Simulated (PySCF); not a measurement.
# NMR shielding calculation, with input and output: B2H7 (charge −1)

The run: NMR shielding calculation of B2H7, charge −1. Method and program: GIAO PBE0/pcSseg-1 NMR shielding, non-relativistic, gas phase (PySCF 2.14.0).

The geometry comes from this level: GFN2-xTB. Figures and captions count atoms from 1; the log counts them from 0 in places.

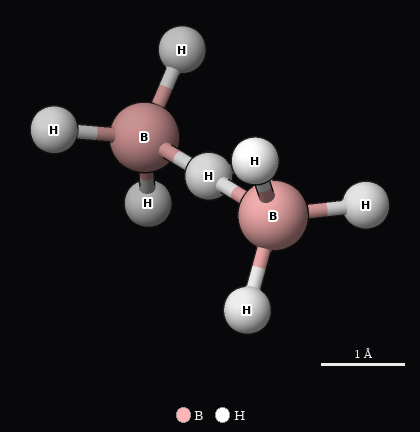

The structure as given in the input (ball-and-stick view, seen at a tilt). Bond lengths as drawn: B–H 1.20 to 1.32 Å.

Results in brief:

| quantity | value |
| --- | --- |
| outcome | converged |
| total energy | −53.811793 hartree |
| HOMO | −3.43 eV |
| LUMO | 5.28 eV |
| isotropic shielding, B | 121.8 ppm |
| isotropic shielding, H | 29.9 to 40.3 ppm |
| hardware | 1 CPU thread, shared host |
| wall time | 1.8 s |
| peak memory | 0.46 GiB |

The input:
```
{"job": {"kind": "nmr", "xc": "PBE0", "basis": "pcSseg-1", "pop": false}, "charge": -1, "multiplicity": 1}
B      0.999796     0.432910    -0.748707
H     -0.001129     0.004210    -0.004471
B     -0.996929    -0.431236     0.743009
H      0.695806     1.536012    -1.111413
H      1.967969     0.430617    -0.039151
H      1.093392    -0.342875    -1.659829
H     -1.905092    -0.655835    -0.009095
H     -1.245701     0.453523     1.515141
H     -0.594541    -1.421333     1.289346
```

The first line tells a small driver script what to run in PySCF; the rest is the geometry in Å.

Launch command:
```bash
OMP_NUM_THREADS=1 python <driver script> task.json out
```

What the program printed:
```
coarse grid: 6512 points
cycle   1  E = -53.7504089273  dE = -3.890e-01  |g| = 3.311e-01  |ddm| = 2.181e+00
cycle   2  E = -53.7733156004  dE = -2.291e-02  |g| = 2.686e-01  |ddm| = 9.789e-01
cycle   3  E = -53.8001034824  dE = -2.679e-02  |g| = 1.194e-02  |ddm| = 3.719e-01
cycle   4  E = -53.8001514707  dE = -4.799e-05  |g| = 4.097e-03  |ddm| = 2.533e-02
cycle   5  E = -53.8001569746  dE = -5.504e-06  |g| = 2.055e-04  |ddm| = 6.736e-03
final grid: 60024 points
cycle   6  E = -53.8117890923  dE = -2.081e-05  |g| = 3.465e-03  |ddm| = 2.220e-02
cycle   7  E = -53.8117904471  dE = -1.355e-06  |g| = 2.758e-03  |ddm| = 7.481e-03
cycle   8  E = -53.8117931335  dE = -2.686e-06  |g| = 6.805e-05  |ddm| = 3.500e-03
cycle   9  E = -53.8117931353  dE = -1.781e-09  |g| = 1.602e-05  |ddm| = 1.543e-04
cycle  10  E = -53.8117931354  dE = -7.410e-11  |g| = 4.404e-06  |ddm| = 2.766e-05
```

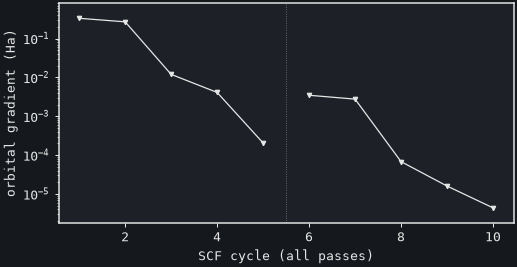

Convergence of the self-consistent field: orbital gradient against the SCF cycle. The dotted line marks the change from a coarse to the final integration grid. The first 5 cycles use a coarse grid, the final grid takes over at cycle 6, and the field converges after 10 cycles in all.

```
converged SCF energy = -53.8117931354

GIAO shielding tensors (ppm)
atom      isotropic    diamagn.    paramagn.     s11        s22        s33       span
  0 B      121.831     188.598     -66.767    105.926    105.927    153.639     47.712
  1 H       40.317      35.215       5.102     39.692     39.693     41.568      1.877
  2 B      121.816     188.602     -66.786    105.876    105.932    153.638     47.762
  3 H       29.853      30.386      -0.533     28.087     28.975     32.497      4.410
  4 H       29.852      30.385      -0.533     28.084     28.972     32.502      4.418
  5 H       29.853      30.386      -0.533     28.085     28.973     32.501      4.416
  6 H       29.851      30.386      -0.535     28.086     28.973     32.495      4.409
  7 H       29.851      30.386      -0.535     28.086     28.972     32.496      4.410
  8 H       29.852      30.387      -0.535     28.082     28.968     32.507      4.425
```

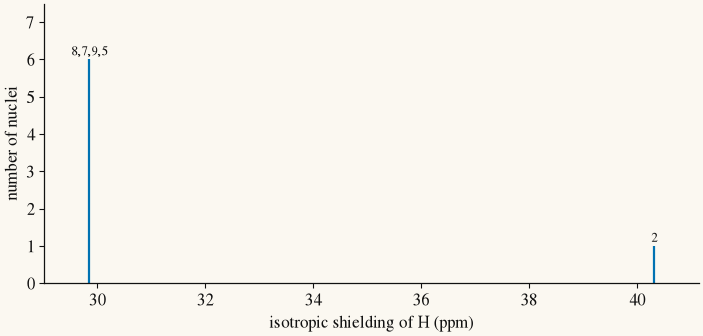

Isotropic shieldings of the hydrogen nuclei in this fixed geometry, labelled by atom number; shielding grows to the right, so chemical shift grows to the left. The least shielded is H8 (29.9 ppm), the most shielded H2 (40.3 ppm).

Hardware: one thread of Arm Neoverse V1. The machine was shared with other jobs.
